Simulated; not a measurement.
# Run report: Si$_{16}$O, nudged elastic band (part 1 of 3)

The run: nudged elastic band of Si$_{16}$O (defect cell, 17 atoms in the cell). Method and program: DFT PBEsol, scalar-relativistic, plane waves, PAW, spin-polarised.

The run did not end well. It belongs to a series of runs on one base structure; here: band between the two ends. Figures and captions count atoms from 1; the log counts them from 0 in places.

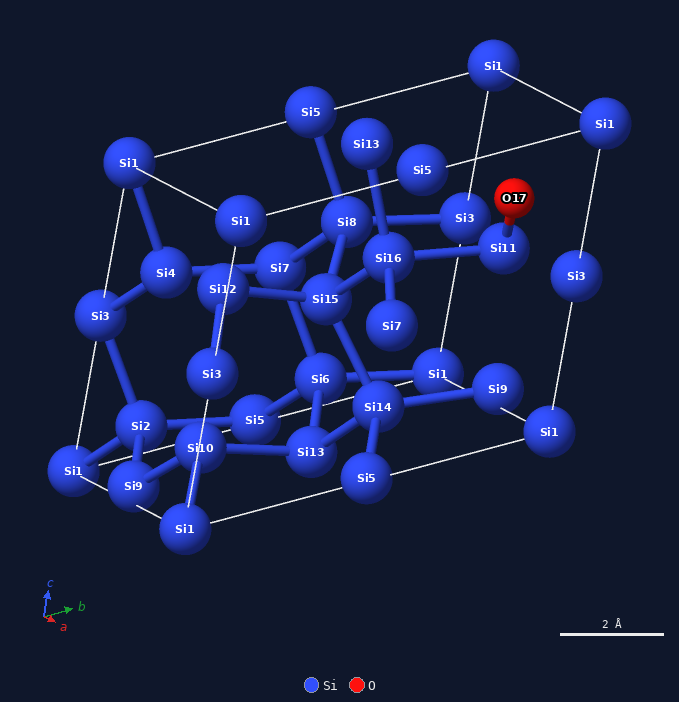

**Figure 1.** The input geometry (ball-and-stick view of the cell of the calculation, seen slightly off an axis; atoms are numbered from 1 in the order of the input). An atom can appear more than once, as a periodic image. Near neighbours in the periodic cell (some may lie outside the picture): Si has 4 Si at 2.32 to 2.38 Å; Si has 1 O at 1.66 Å and 3 Si at 2.32 to 2.33 Å; O has 2 Si at 1.66 Å.

The input:
```yaml
crystal:
  lattice:
    - [0.0, 5.43, 5.43]
    - [5.43, 0.0, 5.43]
    - [5.43, 5.43, 0.0]
  atoms:
    - { symbol: Si, position: [0.00789755, 0.00030574, 0.0046991] }
    - { symbol: Si, position: [0.12640379, 0.13049565, 0.13159079] }
    - { symbol: Si, position: [-0.00956056, 0.0032027, 0.50505027] }
    - { symbol: Si, position: [0.11264736, 0.12692269, 0.62881515] }
    - { symbol: Si, position: [-0.01373738, 0.50463241, 0.00614414] }
    - { symbol: Si, position: [0.11786766, 0.62620797, 0.12749599] }
    - { symbol: Si, position: [-0.02223597, 0.50045499, 0.50160926] }
    - { symbol: Si, position: [0.09603692, 0.62733122, 0.63200638] }
    - { symbol: Si, position: [0.49934784, 0.00815369, 0.04511485] }
    - { symbol: Si, position: [0.63446246, 0.1336571, 0.15689021] }
    - { symbol: Si, position: [0.47832714, -0.04110014, 0.51312843] }
    - { symbol: Si, position: [0.62480242, 0.11931995, 0.67380885] }
    - { symbol: Si, position: [0.49276301, 0.50492487, -0.0012694] }
    - { symbol: Si, position: [0.61136638, 0.63313592, 0.12780816] }
    - { symbol: Si, position: [0.46947425, 0.47577602, 0.49898087] }
    - { symbol: Si, position: [0.60486291, 0.58747559, 0.62391068] }
    - { symbol: O, position: [0.55022851, 0.93785782, 0.69595555] }
magnetization:
  spin_polarized: true
basis:
  ecutwfc: 420.0
kpoints:
  mp_grid: { grid: [2, 2, 2] }
hamiltonian:
  xc: pbesol
scf:
  occupations: { method: gaussian, width: 0.05 }
  lower_state_search: "off"
neb:
  images: 7
  f_tol: 0.05
  initial_path: idpp
  max_iterations: 14
  optimiser: lbfgs
  spring: 10.0
  final_atoms:
    - { symbol: Si, position: [-0.01415041, 0.04202094, -0.01411962] }
    - { symbol: Si, position: [0.13092081, 0.12543577, 0.13077462] }
    - { symbol: Si, position: [-0.00835612, -0.00103044, 0.50439656] }
    - { symbol: Si, position: [0.13089593, 0.12523876, 0.61256132] }
    - { symbol: Si, position: [0.01897143, 0.49591998, 0.01883527] }
    - { symbol: Si, position: [0.11018596, 0.66868389, 0.11050643] }
    - { symbol: Si, position: [0.01885298, 0.49565242, 0.46613446] }
    - { symbol: Si, position: [0.07810008, 0.62829204, 0.6465062] }
    - { symbol: Si, position: [0.50449759, -0.00055702, -0.00885807] }
    - { symbol: Si, position: [0.61247189, 0.12544331, 0.13075821] }
    - { symbol: Si, position: [0.50458385, -0.00109712, 0.50438133] }
    - { symbol: Si, position: [0.61562912, 0.15317759, 0.6150707] }
    - { symbol: Si, position: [0.46585199, 0.49591653, 0.01891822] }
    - { symbol: Si, position: [0.6467812, 0.62877709, 0.07726633] }
    - { symbol: Si, position: [0.49104202, 0.52627116, 0.49130655] }
    - { symbol: Si, position: [0.64659456, 0.62822927, 0.64657574] }
    - { symbol: O, position: [0.796751, 0.6090607, 0.79702828] }
  order_check: false
```

Launched with:
```bash
dft run input.yaml --threads 2 --pin off --max-ram 5120MiB --backend cpu --events-out ev --progress --plain --runs-dir out
```

The program's output:
```
Warning: neb: disabling space-group detection — the band's intermediate images generally break the endpoint symmetry, so no spatial operation reduces the k-mesh or symmetrises the density, except that a semilocal band can use its path's symmetry ahead of convergence; time reversal is kept, so that k and −k are solved as one point where they differ and the mesh holds both, and exact exchange and, on two spinor components, a DFT+U term hold to it where the run has them: on two components no moment then forms, and a state that bears one, which a typed moment (crystal.atoms[].spin; refused beside efield: under a hybrid functional) reaches, can lie lower, under hf by electronvolts; crystal.symmetry.detect: false (a key that needs symmetry detection or time reversal refuses this as the deck is read) with time_reversal: false beside it drops time reversal too
Engine: dft, aarch64-unknown-linux-gnu
Pseudopotentials: kind: paw
Pseudopotential: Si, paw, valence charge 4, recommended cutoff 420 eV (normal), Si.paw
Pseudopotential: O, paw, valence charge 6, recommended cutoff 420 eV (normal), O.paw
Functional definition: PBEsol
  exchange = pbesol_x
  correlation = pbesol_c
parallel-image band execution: 2 concurrent image workers
NEB image 0
Crystal: 17 atoms, lattice volume = 320.206 Å³
Basis set: ecut = 420 eV, 6231 PW (Γ), exchange–correlation on 108×108×108 points (8 copies of the dense FFT grid, shifted against one another)
Bands: 52, of which v1, the nominal top of the filled ones, is band 35 counted from 1 (34 counted from 0)
Symmetry: 1 space group operations
k-points: 8
Non-local potential: Si, projectors of the file, l = 0: 2, l = 1: 2, l = 2: 2
Non-local potential: O, projectors of the file, l = 0: 2, l = 1: 2, l = 2: 1
PAW form: soft (Blöchl's): semilocal exchange-correlation on the pseudo side does not see the compensation charge
PAW frozen core: Si, regenerated for the run's functional, and the local potential with it (the file was generated under x = pbe(κ = 0.804, μ = 0.2195149727645171), c = pbe(β = 0.06672455060314922))
PAW frozen core: O, regenerated for the run's functional, and the local potential with it (the file was generated under x = pbe(κ = 0.804, μ = 0.2195149727645171), c = pbe(β = 0.06672455060314922))
PAW one-centre angular grid: Si, 110 points (default); XC on 64 Gauss nodes
PAW one-centre angular grid: O, 110 points (default); XC on 64 Gauss nodes
Initial density: superposition of atomic densities (chi_scale 0.1, normalization cell, long waves kept (reshape's long-wave potential 0.49 eV rms))
Initial wavefunctions: pseudopotential atomic-orbital guess
Functional: x = pbesol(κ = 0.804, μ = 0.12345679012345678), c = pbesol(β = 0.046)
SCF iter   1: F=—  HF=-10508.798678 eV  |F-HF|=—  |Δ(HF+E_count)|=         —  Δρ=3.73e-2 (↑3.73e-2 ↓3.73e-2)  dr2=3.02e1  dr2_m=0.00e0  M=0.000 μB ∫|m|=0.000 μB  β_m=0.30  ethr=3.10e-3  ⟨swp⟩=9.0  Hψ=2362  notcnv=0  defer=5
preconditioner: auto → Kerker (q_TF=auto, 2.118 Å⁻¹)  [metal: Δε(μ)=0.018 eV  Ē_g=8.244 eV  σ=0.050 eV  W_gap=0.20  n_scr=58 (ndim 8)  ℏωp=17.4 eV  f_vac=0.000  D(μ)=9.98/eV (n_scr^D=64)]
spin=Collinear: Kerker preconditioning applied to the charge; magnetization (m = ρ↑ − ρ↓) channel mixes plain (no charge-response kernel on spin).
SCF iter   2: F=—  HF=-10505.649379 eV  |F-HF|=—  |Δ(HF+E_count)|=    3.15e0  Δρ=1.99e-2 (↑1.99e-2 ↓1.99e-2)  dr2=7.54e0  dr2_m=0.00e0  M=0.000 μB ∫|m|=0.000 μB  β_m=0.38  ethr=3.10e-3  ⟨swp⟩=3.2  Hψ=876  notcnv=0  defer=70
preconditioner: auto → Resta (q_TF=auto, 2.118 Å⁻¹)  ε∞=5.5  [insulator: Δε(μ)=0.300 eV  Ē_g=8.027 eV  σ=0.050 eV  W_gap=1.00  n_scr=58 (ndim 8)  ℏωp=17.1 eV  f_vac=0.000  D(μ)=0.00/eV (n_scr^D=0)  ε∞_Penn≈5.5]
spin=Collinear: Resta preconditioning applied to the charge; magnetization (m = ρ↑ − ρ↓) channel mixes plain (no charge-response kernel on spin).
SCF iter   3: F=—  HF=-10504.253926 eV  |F-HF|=—  |Δ(HF+E_count)|=    1.40e0  Δρ=1.19e-2 (↑1.19e-2 ↓1.19e-2)  dr2=3.18e0  dr2_m=0.00e0  M=0.000 μB ∫|m|=0.000 μB  β_m=0.50  ethr=3.10e-3  ⟨swp⟩=2.5  Hψ=690  notcnv=0  defer=76
SCF iter   4: F=—  HF=-10503.391193 eV  |F-HF|=—  |Δ(HF+E_count)|=   8.63e-1  Δρ=2.76e-3 (↑2.76e-3 ↓2.76e-3)  dr2=1.97e-1  dr2_m=0.00e0  M=0.000 μB ∫|m|=0.000 μB  β_m=0.75  ethr=3.10e-3  ⟨swp⟩=3.4  Hψ=667  notcnv=0  defer=77
SCF iter   5: F=—  HF=-10503.353823 eV  |F-HF|=—  |Δ(HF+E_count)|=   3.74e-2  Δρ=8.11e-4 (↑8.11e-4 ↓8.11e-4)  dr2=1.56e-2  dr2_m=0.00e0  M=0.000 μB ∫|m|=0.000 μB  β_m=0.88  ethr=2.82e-4  ⟨swp⟩=2.9  Hψ=718  notcnv=0  defer=77
SCF iter   6: F=—  HF=-10503.352656 eV  |F-HF|=—  |Δ(HF+E_count)|=   1.17e-3  Δρ=1.43e-4 (↑1.43e-4 ↓1.43e-4)  dr2=3.03e-4  dr2_m=0.00e0  M=0.000 μB ∫|m|=0.000 μB  β_m=0.94  ethr=2.23e-5  ⟨swp⟩=2.4  Hψ=551  notcnv=0  defer=77
SCF iter   7: F=—  HF=-10503.352761 eV  |F-HF|=—  |Δ(HF+E_count)|=   1.06e-4  Δρ=4.76e-5 (↑4.76e-5 ↓4.76e-5)  dr2=4.50e-5  dr2_m=0.00e0  M=0.000 μB ∫|m|=0.000 μB  β_m=0.97  ethr=4.33e-7  ⟨swp⟩=2.2  Hψ=634  notcnv=0  defer=77
SCF iter   8: F=—  HF=-10503.352750 eV  |F-HF|=—  |Δ(HF+E_count)|=   1.09e-5  Δρ=1.36e-5 (↑1.36e-5 ↓1.36e-5)  dr2=3.47e-6  dr2_m=0.00e0  M=0.000 μB ∫|m|=0.000 μB  β_m=0.98  ethr=6.43e-8  ⟨swp⟩=2.0  Hψ=545  notcnv=0  defer=77
SCF iter   9: F=—  HF=-10503.352750 eV  |F-HF|=—  |Δ(HF+E_count)|=   2.11e-7  Δρ=2.80e-6 (↑2.80e-6 ↓2.80e-6)  dr2=1.81e-7  dr2_m=0.00e0  M=0.000 μB ∫|m|=0.000 μB  β_m=0.99  ethr=4.96e-9  ⟨swp⟩=2.1  Hψ=600  notcnv=0  defer=77
SCF iter  10: F=-10503.352750 eV  HF=-10503.352750 eV  |F-HF|=4.00e-9  |Δ(HF+E_count)|=   1.40e-8  Δρ=7.17e-7 (↑7.17e-7 ↓7.17e-7)  dr2=8.80e-9  dr2_m=0.00e0  M=0.000 μB ∫|m|=0.000 μB  ethr=1.43e-10  ⟨swp⟩=4.0  Hψ=1227  notcnv=0
SCF 1 converged in 10 iterations: F = -10503.352750 eV  dr2 = 8.80e-9
  greatest PAW one-centre occupation: 0.871 electrons in one spin orbital (limit 2), on the O atom at site 16 (counted from 0), in its partial waves of l = 0
NSCF: frozen V_eff on 8 k-points
NEB image 8
Initial density: superposition of atomic densities (chi_scale 0.1, normalization cell, long waves kept (reshape's long-wave potential 0.48 eV rms))
SCF iter   1: F=—  HF=-10508.572080 eV  |F-HF|=—  |Δ(HF+E_count)|=         —  Δρ=4.58e-2 (↑4.58e-2 ↓4.58e-2)  dr2=4.69e1  dr2_m=0.00e0  M=0.000 μB ∫|m|=0.000 μB  β_m=0.30  ethr=3.10e-3  ⟨swp⟩=8.5  Hψ=2300  notcnv=0  defer=11
preconditioner: auto → Resta (q_TF=auto, 2.118 Å⁻¹)  ε∞=5.5  [insulator: Δε(μ)=0.217 eV  Ē_g=8.143 eV  σ=0.050 eV  W_gap=1.00  n_scr=58 (ndim 8)  ℏωp=17.4 eV  f_vac=0.000  D(μ)=0.08/eV (n_scr^D=0)  ε∞_Penn≈5.5]
spin=Collinear: Resta preconditioning applied to the charge; magnetization (m = ρ↑ − ρ↓) channel mixes plain (no charge-response kernel on spin).
SCF iter   2: F=—  HF=-10502.753632 eV  |F-HF|=—  |Δ(HF+E_count)|=    5.82e0  Δρ=2.05e-2 (↑2.05e-2 ↓2.05e-2)  dr2=5.34e0  dr2_m=0.00e0  M=0.000 μB ∫|m|=0.000 μB  β_m=0.31  ethr=3.10e-3  ⟨swp⟩=4.8  Hψ=1360  notcnv=0  defer=70
SCF iter   3: F=—  HF=-10501.945040 eV  |F-HF|=—  |Δ(HF+E_count)|=   8.09e-1  Δρ=1.32e-2 (↑1.32e-2 ↓1.32e-2)  dr2=2.56e0  dr2_m=0.00e0  M=0.000 μB ∫|m|=0.000 μB  β_m=0.58  ethr=3.10e-3  ⟨swp⟩=2.0  Hψ=824  notcnv=0  defer=70
SCF iter   4: F=—  HF=-10501.240884 eV  |F-HF|=—  |Δ(HF+E_count)|=   7.04e-1  Δρ=2.02e-3 (↑2.02e-3 ↓2.02e-3)  dr2=7.75e-2  dr2_m=0.00e0  M=0.000 μB ∫|m|=0.000 μB  β_m=0.71  ethr=3.10e-3  ⟨swp⟩=3.0  Hψ=607  notcnv=0  defer=70
SCF iter   5: F=—  HF=-10501.235330 eV  |F-HF|=—  |Δ(HF+E_count)|=   5.55e-3  Δρ=5.49e-4 (↑5.49e-4 ↓5.49e-4)  dr2=3.84e-3  dr2_m=0.00e0  M=0.000 μB ∫|m|=0.000 μB  β_m=0.85  ethr=1.11e-4  ⟨swp⟩=2.5  Hψ=777  notcnv=0  defer=70
SCF iter   6: F=—  HF=-10501.237338 eV  |F-HF|=—  |Δ(HF+E_count)|=   2.01e-3  Δρ=1.35e-4 (↑1.35e-4 ↓1.35e-4)  dr2=3.18e-4  dr2_m=0.00e0  M=0.000 μB ∫|m|=0.000 μB  β_m=0.89  ethr=5.49e-6  ⟨swp⟩=2.6  Hψ=658  notcnv=0  defer=70
SCF iter   7: F=—  HF=-10501.237469 eV  |F-HF|=—  |Δ(HF+E_count)|=   1.32e-4  Δρ=2.87e-5 (↑2.87e-5 ↓2.87e-5)  dr2=1.90e-5  dr2_m=0.00e0  M=0.000 μB ∫|m|=0.000 μB  β_m=0.93  ethr=4.54e-7  ⟨swp⟩=2.0  Hψ=556  notcnv=0  defer=70
SCF iter   8: F=—  HF=-10501.237470 eV  |F-HF|=—  |Δ(HF+E_count)|=   3.36e-7  Δρ=8.05e-6 (↑8.05e-6 ↓8.05e-6)  dr2=1.64e-6  dr2_m=0.00e0  M=0.000 μB ∫|m|=0.000 μB  β_m=0.97  ethr=2.71e-8  ⟨swp⟩=2.4  Hψ=598  notcnv=0  defer=70
SCF iter   9: F=—  HF=-10501.237470 eV  |F-HF|=—  |Δ(HF+E_count)|=   1.57e-7  Δρ=2.09e-6 (↑2.09e-6 ↓2.09e-6)  dr2=1.48e-7  dr2_m=0.00e0  M=0.000 μB ∫|m|=0.000 μB  β_m=0.98  ethr=2.35e-9  ⟨swp⟩=2.1  Hψ=497  notcnv=0  defer=70
SCF iter  10: F=-10501.237470 eV  HF=-10501.237470 eV  |F-HF|=3.89e-9  |Δ(HF+E_count)|=   1.37e-8  Δρ=4.32e-7 (↑4.32e-7 ↓4.32e-7)  dr2=5.77e-9  dr2_m=0.00e0  M=0.000 μB ∫|m|=0.000 μB  ethr=1.43e-10  ⟨swp⟩=4.0  Hψ=1180  notcnv=0
SCF 2 converged in 10 iterations: F = -10501.237470 eV  dr2 = 5.77e-9
  greatest PAW one-centre occupation: 0.876 electrons in one spin orbital (limit 2), on the O atom at site 16 (counted from 0), in its partial waves of l = 0
NSCF: frozen V_eff on 8 k-points
[...]
NEB end point (image 0): max|allowed force component| = 2.356e-2 eV/Å (the criterion of neb.relax_end_points is 1.000e-2)
NEB end point (image 8): max|allowed force component| = 1.833e-2 eV/Å (the criterion of neb.relax_end_points is 1.000e-2)
NEB image 1
preconditioner: auto → Kerker (q_TF=auto, 2.118 Å⁻¹)  [metal: Δε(μ)=0.036 eV  Ē_g=8.182 eV  σ=0.050 eV  W_gap=0.39  n_scr=58 (ndim 8)  ℏωp=17.4 eV  f_vac=0.000  D(μ)=9.60/eV (n_scr^D=64)]
spin=Collinear: Kerker preconditioning applied to the charge; magnetization (m = ρ↑ − ρ↓) channel mixes plain (no charge-response kernel on spin).
preconditioner: auto → Resta (q_TF=auto, 2.118 Å⁻¹)  ε∞=5.5  [insulator: Δε(μ)=0.595 eV  Ē_g=8.026 eV  σ=0.050 eV  W_gap=1.00  n_scr=58 (ndim 8)  ℏωp=17.1 eV  f_vac=0.000  D(μ)=0.00/eV (n_scr^D=0)  ε∞_Penn≈5.5]
spin=Collinear: Resta preconditioning applied to the charge; magnetization (m = ρ↑ − ρ↓) channel mixes plain (no charge-response kernel on spin).
NEB image 2
preconditioner: auto → Resta (q_TF=auto, 2.118 Å⁻¹)  ε∞=5.5  [insulator: Δε(μ)=0.067 eV  Ē_g=8.160 eV  σ=0.050 eV  W_gap=0.65  n_scr=58 (ndim 8)  ℏωp=17.4 eV  f_vac=0.000  D(μ)=4.64/eV (n_scr^D=14)  ε∞_Penn≈5.5]
spin=Collinear: Resta preconditioning applied to the charge; magnetization (m = ρ↑ − ρ↓) channel mixes plain (no charge-response kernel on spin).
  greatest PAW one-centre occupation: 0.875 electrons in one spin orbital (limit 2), on the O atom at site 16 (counted from 0), in its partial waves of l = 0
```

The PBEsol path search behind this (17 atoms in its input) lasted 7.9 min of wall time on 2 threads of Arm Neoverse V1, with a peak memory of 1.6 GiB. The host was shared, so the time is rough. The program was a development build.
